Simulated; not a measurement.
# 4-layer 1T-PtS2 (AA) in a perpendicular field

Wanted: the out-of-plane response of the 4-layer 1T-PtS2 (AA). A positive field points along +c.

Main program and level: unnamed code; plane-wave DFT, PBE-D3(BJ), built-in PAW (set soft_1); PAW set soft_1.

## (1) The starting structure

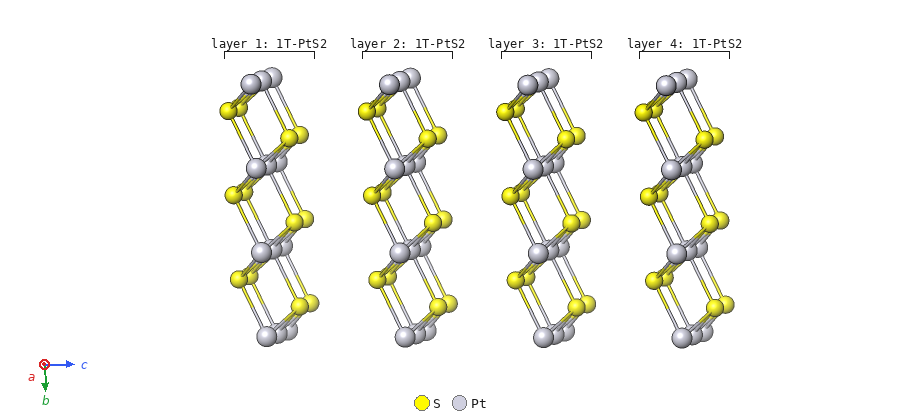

The starting structure, seen from the side, with the c axis across the page (sulfur yellow, platinum light grey). 2×3×1 cells are drawn. Some periodic images of atoms are drawn too.

The cell holds 12 atoms: 8 S and 4 Pt. Cell: a = 3.570 Å, b = 3.570 Å, c = 65.156 Å, α = 90.0°, β = 90.0°, γ = 120.0°. Regions: layer 1: 1T-PtS2, 3 atoms (2 S and 1 Pt); layer 2: 1T-PtS2, 3 atoms (2 S and 1 Pt); layer 3: 1T-PtS2, 3 atoms (2 S and 1 Pt); layer 4: 1T-PtS2, 3 atoms (2 S and 1 Pt). Vacuum lies along c.

## (2) Relaxing the slab

The starting cell is a guess, so the in-plane lattice and the atoms are relaxed first, with the slab cut off from its images along the normal.

input.yaml

```yaml
crystal:
  lattice:
    - [3.57, 0.0, 0.0]
    - [-1.785, 3.0917106915, 0.0]
    - [0.0, 0.0, 65.1563455755]
  atoms:
    - { symbol: S, position: [0.6666666667, 0.3333333333, 0.3691121684] }
    - { symbol: Pt, position: [0.0, 0.0, 0.3845679646] }
    - { symbol: S, position: [0.3333333333, 0.6666666667, 0.4000237608] }
    - { symbol: S, position: [0.6666666667, 0.3333333333, 0.4460668587] }
    - { symbol: Pt, position: [0.0, 0.0, 0.4615226549] }
    - { symbol: S, position: [0.3333333333, 0.6666666667, 0.476978451] }
    - { symbol: S, position: [0.6666666667, 0.3333333333, 0.523021549] }
    - { symbol: Pt, position: [0.0, 0.0, 0.5384773451] }
    - { symbol: S, position: [0.3333333333, 0.6666666667, 0.5539331413] }
    - { symbol: S, position: [0.6666666667, 0.3333333333, 0.5999762392] }
    - { symbol: Pt, position: [0.0, 0.0, 0.6154320354] }
    - { symbol: S, position: [0.3333333333, 0.6666666667, 0.6308878316] }
  periodic: [true, true, false]
kpoints:
  mp_grid: { grid: [12, 12, 1] }
hamiltonian:
  xc: pbe
  dispersion: d3bj
  pseudopotentials: { kind: paw, paw: { folder: soft_1 } }
scf:
  occupations: { method: fermi_dirac, width: 0.05 }
  convergence: { dr2_threshold: 1.0e-09 }
relax:
  f_tol: 0.004
  max_steps: 90
  cell: {}
output:
  write_potential: true
  write_density: true
  volumetric_format: npy
```

The run is started by

```console
> dft run input.yaml --threads 4 --pin off --max-ram 8192MiB --backend cpu --events-out ev --progress --plain --runs-dir out
```

Numbers of over 12 decimals in the logs are rounded to 6 here.

Log:

```text
Warning: relax.cell: scf.convergence.dr2_threshold = 1e-9 eV is looser than the 1.63924161742e-10 eV advised for a relaxation that steers and ends on the stress (1e-10 eV for each atom of the cell: 12, times the square of relax.cell.stress_2d_tol = 0.05 N/m over 27.1 Å (the atoms' height at the walk's start and 5 Å past either face), 1.848e-2 GPa, over a crystal's default 0.05). What an SCF threshold leaves in a stress goes as its square root, and in the free energy as the threshold itself, and one threshold admits the most on a small cell: [figures from the program's tests cut] Set scf.convergence.dr2_threshold to 1.63924161742e-10 eV or tighter. [rest of the remark cut]
Engine: dft, aarch64-unknown-linux-gnu
Pseudopotentials: kind: paw
Pseudopotential: S, paw, valence charge 6, recommended cutoff 420 eV (normal), soft_1/S.paw
Pseudopotential: Pt, paw, valence charge 18, recommended cutoff 420 eV (normal), soft_1/Pt.paw
Functional definition: PBE
  parameter kappa = 0.804
  parameter beta = 0.066725
  exchange = pbe_x(kappa = kappa, mu = beta*pi^2/3)
  correlation = pbe_c(beta = beta)
Crystal: 12 atoms, lattice volume = 719.157 Å³
Basis set: ecut = 420 eV, 13831 PW (Γ), exchange–correlation on 48×48×900 points (8 copies of the dense FFT grid, shifted against one another)
Bands: 72, of which v1, the nominal top of the filled ones, is band 60 counted from 1 (59 counted from 0)
Symmetry: 12 space group operations
Space group: P-3m1 (ITA 164), of the structure as read, at distance tolerance 9.0e-5 Å
k-points: 19 of 144
Non-local potential: S, projectors of the file, l = 0: 2, l = 1: 2, l = 2: 1
Non-local potential: Pt, projectors of the file, l = 0: 3, l = 1: 2, l = 2: 2, l = 3: 1
PAW form: soft (Blöchl's): semilocal exchange-correlation on the pseudo side does not see the compensation charge
PAW one-centre angular grid: S, 110 points (default); XC on 64 Gauss nodes
PAW one-centre angular grid: Pt, 590 points (default); XC on 64 Gauss nodes
Initial density: superposition of atomic densities (neutral atoms: chi_scale 0, normalization atom)
Initial wavefunctions: pseudopotential atomic-orbital guess
Functional: x = pbe(κ = 0.804, μ = 0.219515), c = pbe(β = 0.066725)
SCF iter   1: F=—  HF=-57327.163898 eV  |F-HF|=—  |Δ(HF+E_count)|=         —  Δρ=5.65e-2  dr2=2.74e1  ethr=3.10e-3  ⟨swp⟩=20.7  Hψ=11445  notcnv=0
preconditioner: auto → Resta (q_TF=auto, 2.024 Å⁻¹)  ε∞=2.9  [insulator: Δε(μ)=1.477 eV  Ē_g=9.346 eV  σ=0.050 eV  W_gap=1.00  n_scr=40 (ndim 8)  ℏωp=13.0 eV  f_vac=0.684  D(μ)=0.00/eV (n_scr^D=0)  ε∞_Penn≈2.9  vacuum switching on, ρ_ref=6.3e-3 e/Å³]
SCF iter   2: F=—  HF=-57322.825532 eV  |F-HF|=—  |Δ(HF+E_count)|=    4.34e0  Δρ=2.53e-2  dr2=6.20e0  ethr=3.10e-3  ⟨swp⟩=5.0  Hψ=4382  notcnv=0  defer=73
SCF iter   3: F=—  HF=-57321.560104 eV  |F-HF|=—  |Δ(HF+E_count)|=    1.27e0  Δρ=1.12e-2  dr2=3.14e-1  ethr=3.10e-3  ⟨swp⟩=4.0  Hψ=3294  notcnv=0  defer=67
SCF iter   4: F=—  HF=-57321.556935 eV  |F-HF|=—  |Δ(HF+E_count)|=   3.17e-3  Δρ=1.51e-3  dr2=2.38e-2  ethr=2.61e-4  ⟨swp⟩=3.7  Hψ=3216  notcnv=0  defer=67
SCF iter   5: F=—  HF=-57321.555251 eV  |F-HF|=—  |Δ(HF+E_count)|=   1.68e-3  Δρ=5.84e-4  dr2=1.52e-2  ethr=1.99e-5  ⟨swp⟩=4.1  Hψ=3302  notcnv=0  defer=67
SCF iter   6: F=—  HF=-57321.553735 eV  |F-HF|=—  |Δ(HF+E_count)|=   1.52e-3  Δρ=2.19e-4  dr2=5.15e-4  ethr=1.27e-5  ⟨swp⟩=2.7  Hψ=1958  notcnv=0  defer=70
SCF iter   7: F=—  HF=-57321.553984 eV  |F-HF|=—  |Δ(HF+E_count)|=   2.49e-4  Δρ=9.47e-5  dr2=1.72e-4  ethr=4.29e-7  ⟨swp⟩=3.5  Hψ=3316  notcnv=0  defer=72
SCF iter   8: F=—  HF=-57321.553960 eV  |F-HF|=—  |Δ(HF+E_count)|=   2.43e-5  Δρ=3.85e-5  dr2=2.93e-5  ethr=1.43e-7  ⟨swp⟩=3.2  Hψ=2373  notcnv=0  defer=72
SCF iter   9: F=—  HF=-57321.553930 eV  |F-HF|=—  |Δ(HF+E_count)|=   3.07e-5  Δρ=2.00e-5  dr2=1.06e-5  ethr=2.44e-8  ⟨swp⟩=3.2  Hψ=2964  notcnv=0  defer=72
SCF iter  10: F=—  HF=-57321.554113 eV  |F-HF|=—  |Δ(HF+E_count)|=   1.84e-4  Δρ=9.87e-6  dr2=1.84e-6  ethr=8.81e-9  ⟨swp⟩=2.4  Hψ=2140  notcnv=0  defer=72
SCF iter  11: F=—  HF=-57321.554113 eV  |F-HF|=—  |Δ(HF+E_count)|=   8.23e-8  Δρ=2.77e-6  dr2=8.81e-8  ethr=1.54e-9  ⟨swp⟩=3.4  Hψ=2843  notcnv=0  defer=72
SCF iter  12: F=—  HF=-57321.554113 eV  |F-HF|=—  |Δ(HF+E_count)|=   3.82e-8  Δρ=6.88e-7  dr2=2.75e-9  ethr=7.34e-11  ⟨swp⟩=3.3  Hψ=3125  notcnv=0  defer=72
SCF iter  13: F=-57321.554113 eV  HF=-57321.554113 eV  |F-HF|=4.09e-9  |Δ(HF+E_count)|=   9.77e-9  Δρ=2.57e-7  dr2=4.98e-10  ethr=1.00e-12  ⟨swp⟩=13.6  Hψ=12539  notcnv=0
SCF 1 converged in 13 iterations: F = -57321.554113 eV  dr2 = 4.98e-10
  greatest PAW one-centre occupation: 1.000 electrons in one spin orbital (limit 2), on the Pt atom at site 7 (counted from 0), in its partial waves of l = 0
relax step   1: F+E_penalty+E_count = -57321.55411310 eV  Δ(F+E_penalty+E_count) = +0.000e0 eV  max|allowed force component| = 3.090e0 eV/Å  Δτ_max = 0.0000 Å  P = +38.619 N/m  Ω = 719.157 Å³  fix = [c, alpha, beta]  reactions: c +0.000 N/m  (13 SCF iters, accepted)
Crystal: 12 atoms, lattice volume = 725.349 Å³
Basis set: ecut = 420 eV, 13951 PW (Γ), exchange–correlation on 48×48×900 points (8 copies of the dense FFT grid, shifted against one another)
Initial density: handed on by an earlier stage of this run
Initial wavefunctions: those handed on with the density
iter 1 solved again at ethr=2.44e-4 eV; its pass at ethr=3.10e-3 eV (dr2=2.93e-1 eV) is discarded
SCF iter   1: F=—  HF=-57324.141413 eV  |F-HF|=—  |Δ(HF+E_count)|=         —  Δρ=8.60e-3  dr2=3.27e-1  ethr=2.44e-4  ⟨swp⟩=3.6  Hψ=10622  notcnv=0
preconditioner: auto → Resta (q_TF=auto, 2.021 Å⁻¹)  ε∞=3.3  [insulator: Δε(μ)=0.709 eV  Ē_g=8.608 eV  σ=0.050 eV  W_gap=1.00  n_scr=40 (ndim 8)  ℏωp=12.9 eV  f_vac=0.682  D(μ)=0.01/eV (n_scr^D=0)  ε∞_Penn≈3.3  vacuum switching on, ρ_ref=5.4e-3 e/Å³]
SCF iter   2: F=—  HF=-57324.090115 eV  |F-HF|=—  |Δ(HF+E_count)|=   5.13e-2  Δρ=4.75e-3  dr2=1.09e-1  ethr=2.44e-4  ⟨swp⟩=3.5  Hψ=2495  notcnv=0
SCF iter   3: F=—  HF=-57324.083004 eV  |F-HF|=—  |Δ(HF+E_count)|=   7.11e-3  Δρ=2.30e-3  dr2=5.31e-2  ethr=9.06e-5  ⟨swp⟩=3.4  Hψ=3179  notcnv=0  defer=19
SCF iter   4: F=—  HF=-57324.080231 eV  |F-HF|=—  |Δ(HF+E_count)|=   2.77e-3  Δρ=8.23e-4  dr2=2.65e-2  ethr=4.43e-5  ⟨swp⟩=3.3  Hψ=2521  notcnv=0  defer=31
SCF iter   5: F=—  HF=-57324.078112 eV  |F-HF|=—  |Δ(HF+E_count)|=   2.12e-3  Δρ=3.58e-4  dr2=6.75e-4  ethr=2.21e-5  ⟨swp⟩=2.1  Hψ=1735  notcnv=0  defer=31
SCF iter   6: F=—  HF=-57324.078538 eV  |F-HF|=—  |Δ(HF+E_count)|=   4.26e-4  Δρ=2.24e-4  dr2=1.75e-3  ethr=5.63e-7  ⟨swp⟩=3.8  Hψ=3474  notcnv=0  defer=31
[...]
relax step   4: F+E_penalty+E_count = -57324.19126265 eV  Δ(F+E_penalty+E_count) = -2.050e-2 eV  max|allowed force component| = 5.546e-2 eV/Å  Δτ_max = 0.1312 Å  P = +0.628 N/m  Ω = 715.063 Å³  energy of the carried Pulay correction = +4.487e-4 eV  fix = [c, alpha, beta]  reactions: c +0.000 N/m  (14 SCF iters, accepted)
[...]
relax step   5: F+E_penalty+E_count = -57324.20011988 eV  Δ(F+E_penalty+E_count) = -8.857e-3 eV  max|allowed force component| = 1.375e-2 eV/Å  Δτ_max = 0.1951 Å  P = -0.067 N/m  Ω = 720.139 Å³  energy of the carried Pulay correction = -1.072e-4 eV  fix = [c, alpha, beta]  reactions: c -0.000 N/m  (14 SCF iters, accepted)
[...]
relax step   6: F+E_penalty+E_count = -57324.20021588 eV  Δ(F+E_penalty+E_count) = -9.599e-5 eV  max|allowed force component| = 1.608e-2 eV/Å  Δτ_max = 0.0179 Å  P = -0.007 N/m  Ω = 719.879 Å³  energy of the carried Pulay correction = -7.882e-5 eV  fix = [c, alpha, beta]  reactions: c -0.000 N/m  (10 SCF iters, accepted)
[...]
relax step   7: F+E_penalty+E_count = -57324.20041078 eV  Δ(F+E_penalty+E_count) = -1.949e-4 eV  max|allowed force component| = 1.054e-3 eV/Å  Δτ_max = 0.0093 Å  P = +0.006 N/m  Ω = 719.911 Å³  energy of the carried Pulay correction = -8.238e-5 eV  fix = [c, alpha, beta]  reactions: c +0.000 N/m  (9 SCF iters, accepted)
Initial wavefunctions: pseudopotential atomic-orbital guess (no wavefunctions were taken with the density)
iter 1 solved again at ethr=4.28e-7 eV; its pass at ethr=3.10e-3 eV (dr2=5.13e-4 eV) is discarded
SCF iter   1: F=—  HF=-57324.198732 eV  |F-HF|=—  |Δ(HF+E_count)|=         —  Δρ=3.82e-5  dr2=2.55e-7  ethr=4.28e-7  ⟨swp⟩=6.3  Hψ=17698  notcnv=0
eigensolver tolerance schedule: the retry pair's looser diagonalisation over-reported the residual by 2014.27 of it (diagonalisation noise at 0.39 of the residual, at the tolerance the schedule requests for it); recorded, not acted on — ethr = c·dr2/N_el stays at c = 1.0e-1
preconditioner: auto → LDOS  [insulator: Δε(μ)=0.497 eV  Ē_g=8.611 eV  σ=0.050 eV  W_gap=0.97  n_scr=40 (ndim 8)  ℏωp=13.0 eV  f_vac=0.695  D(μ)=0.04/eV (n_scr^D=2)  ε∞_Penn≈3.3  β→1.0]
SCF iter   2: F=—  HF=-57324.200483 eV  |F-HF|=—  |Δ(HF+E_count)|=   1.75e-3  Δρ=3.40e-6  dr2=1.98e-7  ethr=2.12e-10  ⟨swp⟩=6.0  Hψ=5697  notcnv=0  defer=1
SCF iter   3: F=—  HF=-57324.200463 eV  |F-HF|=—  |Δ(HF+E_count)|=   1.93e-5  Δρ=2.81e-6  dr2=1.36e-7  ethr=1.65e-10  ⟨swp⟩=3.8  Hψ=3020  notcnv=0  defer=1
SCF iter   4: F=—  HF=-57324.200480 eV  |F-HF|=—  |Δ(HF+E_count)|=   1.70e-5  Δρ=1.05e-6  dr2=2.80e-8  ethr=1.13e-10  ⟨swp⟩=2.4  Hψ=1961  notcnv=0  defer=1
SCF iter   5: F=—  HF=-57324.200482 eV  |F-HF|=—  |Δ(HF+E_count)|=   1.46e-6  Δρ=5.03e-7  dr2=3.05e-9  ethr=2.33e-11  ⟨swp⟩=3.3  Hψ=2537  notcnv=0  defer=1
SCF iter   6: F=-57324.200483 eV  HF=-57324.200482 eV  |F-HF|=3.24e-7  |Δ(HF+E_count)|=   5.22e-7  Δρ=1.67e-7  dr2=1.88e-10  ethr=1.00e-12  ⟨swp⟩=18.9  Hψ=13700  notcnv=0
SCF 8 converged in 6 iterations: F = -57324.200483 eV  dr2 = 1.88e-10
relax step   8: F+E_penalty+E_count = -57324.20048255 eV  Δ(F+E_penalty+E_count) = -7.177e-5 eV  max|allowed force component| = 1.042e-3 eV/Å  Δτ_max = 0.0000 Å  P = -0.015 N/m  Ω = 719.911 Å³  fix = [c, alpha, beta]  reactions: c -0.000 N/m  stress off target by 1.55e-2 N/m on what of the cell is left free  SCF on the basis re-selected at this cell (its energy is not comparable with the rows above)  (6 SCF iters)
basis re-selected at this cell: Δ(F+E_penalty+E_count) = -7.177e-5 eV, ΔP = -0.021 N/m vs the last step (what re-selecting the basis moved, of the pressure what is left beyond the Pulay correction that the steps carried, after the strain that the cell walked since its last selection, with what the two solves' SCF thresholds leave and, on support functions, any second-order correction that the steps lacked; it is no m [...]
WARN: The output density's exchange-correlation potential varies sharply where the density is thin. Do not read a vacuum level from v_tot or v_xc, or from such a field of the output density. On a cell that repeats whose density bears no net charge and no dipole along the vacuum's axis use v_es (v_loc + v_h of the components); under efield.dipole_correction with no amplitude use v_es + v_field, which holds any externa [...]
SCF converged after 6 iterations
Free energy (F): -57324.200483 eV
Harris-Foulkes:  -57324.200482 eV  (|F-HF|=3.24e-7)
Internal energy: -57324.199728 eV  (E = F + TS)
E sigma→0 (E₀):  -57324.200105 eV
Entropy (-TS):   -0.000755 eV (-0.063 meV/atom)
Fermi energy:    -5.109200 eV
--- Per-component energies (eV) ---
  E_band       = -3245.977888
  E_kinetic    = 3225.467061
  E_local      = -1206294.032635  (includes V_loc(G=0)·N_el)
  E_nonlocal   = 1088.108708
  E_hartree    = 600913.340886
  E_xc         = -1639.512148
  E_vxc        = -1746.225065  (∫ρ·V_xc dr)
  E_paw        = -42801.810880  (= ΣΔE_a)
  E_vpaw       = -1345.983456  (= ΣTr[D̂ρ^β])
  E_aug_tail   = 0.004445  (compensation charges beyond the density's cutoff)
  E_ewald      = 588189.062389
  E_disp       = -4.827554  (pairwise vdW)
  E_smearing   = -0.000755  (= −TS)
  E_closure    = -0.000000  (closes the sum)
  Σ components = -57324.200483   (vs F -57324.200483, Δ=0.00e0)
--- Forces (eV/Å), atoms counted from 1 ---
  atom   1  S      0.00000000    -0.00000000     0.00008992
  atom   2  Pt     0.00000000     0.00000000    -0.00023771
  atom   3  S     -0.00000000     0.00000000     0.00021076
  atom   4  S      0.00000000    -0.00000000    -0.00104211
  atom   5  Pt     0.00000000     0.00000000    -0.00050544
  atom   6  S     -0.00000000     0.00000000    -0.00049396
  atom   7  S      0.00000000    -0.00000000     0.00049396
  atom   8  Pt    -0.00000000    -0.00000000     0.00050544
  atom   9  S     -0.00000000     0.00000000     0.00104211
  atom  10  S      0.00000000    -0.00000000    -0.00021076
  atom  11  Pt     0.00000000    -0.00000000     0.00023771
  atom  12  S     -0.00000000     0.00000000    -0.00008992
  max |Σ_I F_I| component: 2.08e-17 eV/Å
--- 2D stress c σ (N/m, compression-positive) ---
       -0.015465       0.000000       0.000000
       -0.000000      -0.015465       0.000000
        0.000000       0.000000      -0.000000
  P = ½ c Tr σ = -0.0155 N/m
--- Band table (eV; the first three rows and the last of 19) ---
  k-point 0: bands = [... 56 lower, -6.6486, -6.3789, -5.8528, -5.2937, -3.7416, -3.7416, -3.4325, -3.4325, ... 8 higher]
  k-point 1: bands = [... 56 lower, -6.5902, -5.8661, -5.5950, -5.3539, -3.9913, -3.8881, -3.7972, -3.5516, ... 8 higher]
  k-point 2: bands = [... 56 lower, -6.5591, -6.0716, -5.7032, -5.4328, -4.2917, -4.1594, -4.1414, -4.0911, ... 8 higher]
  k-point 18: bands = [... 56 lower, -7.1401, -7.1401, -6.9636, -6.9636, -4.7659, -4.7659, -4.3400, -4.3400, ... 8 higher]
  the weakly bound empty levels are not read free of the cell's end (no_gap_told)
--- Relaxed structure (7 steps of the walk, 7 accepted, 1 SCFs on fresh bases) ---
  F+E_penalty+E_count = -57324.20048255 eV   max|allowed force component| = 1.042e-3 eV/Å   (the final SCF, on the basis selected at the relaxed cell)
  cell:  # Å, volume = 719.9113 Å³
    - [3.571871, 0.0, 0]
    - [-1.785936, 3.093331, 0]
    - [0, 0, 65.1563455755]
  atoms:
    - { symbol: S, position: [0.666667, 0.333333, 0.372877] }
    - { symbol: Pt, position: [0, 0, 0.391837] }
    - { symbol: S, position: [0.333333, 0.666667, 0.410300] }
    - { symbol: S, position: [0.666667, 0.333333, 0.445408] }
    - { symbol: Pt, position: [0, 0, 0.464026] }
    - { symbol: S, position: [0.333333, 0.666667, 0.482630] }
    - { symbol: S, position: [0.666667, 0.333333, 0.517370] }
    - { symbol: Pt, position: [0, 0, 0.535974] }
    - { symbol: S, position: [0.333333, 0.666667, 0.554592] }
    - { symbol: S, position: [0.666667, 0.333333, 0.589700] }
    - { symbol: Pt, position: [0, 0, 0.608163] }
    - { symbol: S, position: [0.333333, 0.666667, 0.627123] }
```

It took 2.3 min on 4 threads of Arm Neoverse V2, shared host; peak memory 1.9 GiB.

The steps of the relaxation:

| step | energy less that of the first step (eV) | largest force component (eV/Å) | volume (Å³) |
| --- | --- | --- | --- |
| 1 | 0.0000 | 3.0898 | 719.16 |
| 2 | -2.5243 | 0.4186 | 725.35 |
| 3 | -2.6167 | 0.1218 | 710.15 |
| 4 | -2.6372 | 0.0555 | 715.06 |
| 5 | -2.6460 | 0.0137 | 720.14 |
| 6 | -2.6461 | 0.0161 | 719.88 |
| 7 | -2.6463 | 0.0011 | 719.91 |
| 8* | -2.6464 | 0.0010 | 719.91 |

Relaxation steps marked * repeat the geometry before them on a plane-wave basis chosen anew for their cell, so energy and pressure can jump there.

The run keeps the 12 symmetry operations that it works with, so distortions that break them were not tested.

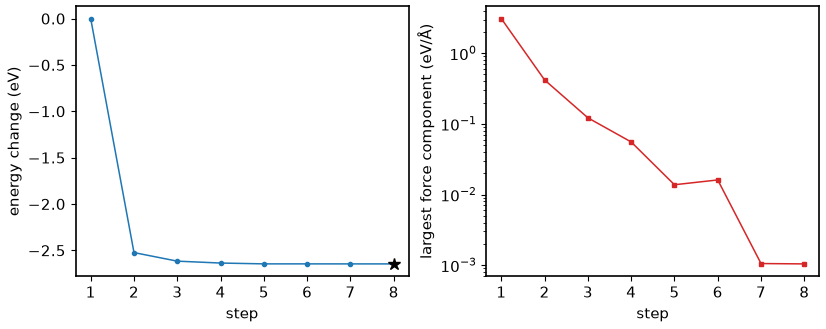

Energy and largest force along the relaxation. Stars mark steps on a basis chosen anew.

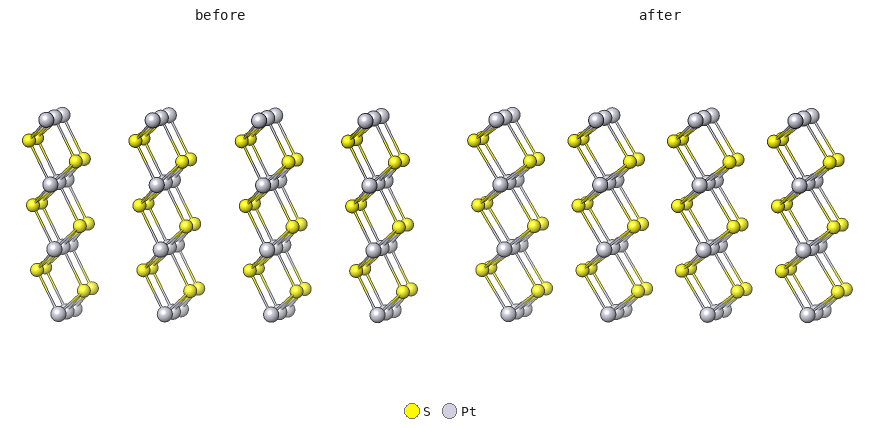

Before and after, at one scale.

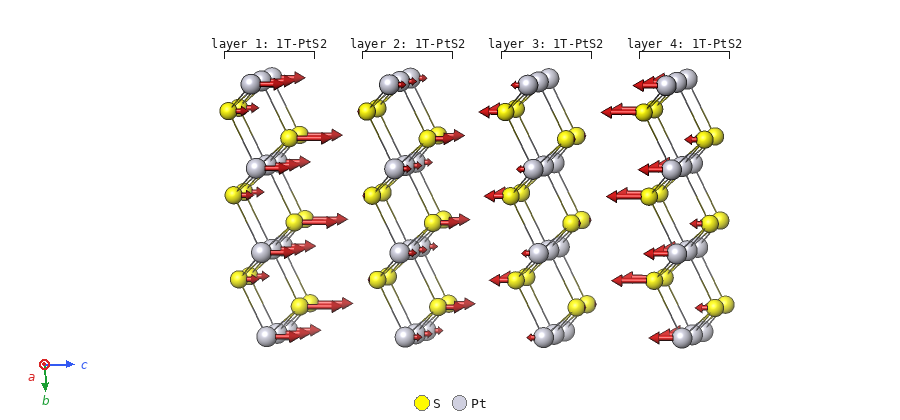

Displacements in the relaxation, exaggerated, measured against the changing cell; the longest in the cell stands for 0.67 Å. 2×3×1 cells are drawn. Some periodic images of atoms are drawn too.

| cell as run | before | after | change |
| --- | --- | --- | --- |
| a (Å) | 3.570 | 3.572 | +0.1 % |
| b (Å) | 3.570 | 3.572 | +0.1 % |

The atoms that moved most (Å, along periodic axes as changes of fractional coordinates times the final cell, across vacuum about the mean position):

| atom | dx | dy | dz | length |
| --- | --- | --- | --- | --- |
| S10 | 0.000 | 0.000 | -0.670 | 0.670 |
| S3 | 0.000 | 0.000 | 0.670 | 0.670 |
| Pt2 | 0.000 | 0.000 | 0.474 | 0.474 |
| Pt11 | 0.000 | 0.000 | -0.474 | 0.474 |
| S6 | 0.000 | 0.000 | 0.368 | 0.368 |
| S7 | 0.000 | 0.000 | -0.368 | 0.368 |
| S12 | 0.000 | 0.000 | -0.245 | 0.245 |
| S1 | 0.000 | 0.000 | 0.245 | 0.245 |

This step gave:

* energy at zero smearing: -57324.2001 eV

The lattice constant a goes from 3.570 to 3.572 Å.

(Part 1 of 3 ends here.)

[Logs are printed without paths, hosts, clocks, repeated set-up lines and the standing remarks that a program may print on its own settings, such as how far it seeks lower states.]

[Hosts, paths, dates, database ids (printed as entryN), source tags and the programs' standing remarks are cut or masked in the printed files.]

[Maps of the electrostatic potential energy from the program leave out the sawtooth potential of an applied field or a dipole correction, so their vacuum need not be flat; planar profiles and work functions include it.]
